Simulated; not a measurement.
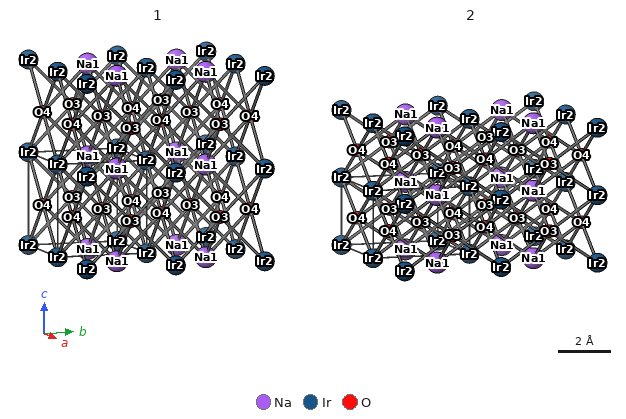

Two geometries of a crystal of NaIrO$_{2}$ (built on the ZnCu2Ni type) (coarse preliminary run), drawn at one scale. One is the start of a relaxation, the other its converged end. A ball-and-stick model of the cell of the calculation, repeated 2 × 2 × 2 with one cell outlined, seen slightly off an axis.

Method: DFT PBE, scalar-relativistic, plane waves, PAW. Settings: plane-wave cutoff 420 eV; k-point mesh 6 × 6 × 6; occupations gaussian; smearing width 0.1 eV; no spin polarisation; cell and atoms relaxed; force threshold 0.04 eV/Å; at most 70 steps.

**Which geometry has the lower energy?**

Structure 2 is the relaxed one. Case: ZnCu2Ni type (P4/mmm, No. 123). After 9 accepted moves (11 points after the start) the energy has fallen by 3.571 eV per cell of the calculation. All forces vanish by symmetry, so only the cell relaxes. Pressure: −8.80 GPa at the start and 0.09 GPa at the end. At 2 points the geometry stayed and the basis and grid were re-selected for the new cell (energy shift of 27.4 meV per cell of the calculation at most each time). No atom moves by more than 0.005 Å relative to the cell. The drawn cell changes as follows: a = b 3.632 → 3.934 Å (+8.3 %), c 3.632 → 2.643 Å (−27.2 %); the volume changes by −14.6 %. Near-neighbour distances that change, for instance: Na1–Na1 3.632 → 2.643 Å, Ir2–Ir2 3.632 → 2.643 Å, Na1–Ir2 2.568 → 2.782 Å, Na1–O3 2.568 → 2.370 Å. The space group stays P4/mmm (No. 123).

The PBE cell relaxation behind this (4 atoms in its input) needed 15 s on one thread of AMD EPYC 9R45 (Zen 5), with a peak memory of 0.45 GiB. The command was `dft run input.yaml --threads 1 --pin off --max-ram 2560MiB --backend cpu --events-out ev --progress --plain --runs-dir out`. The host was shared with other jobs. The program was a development build.
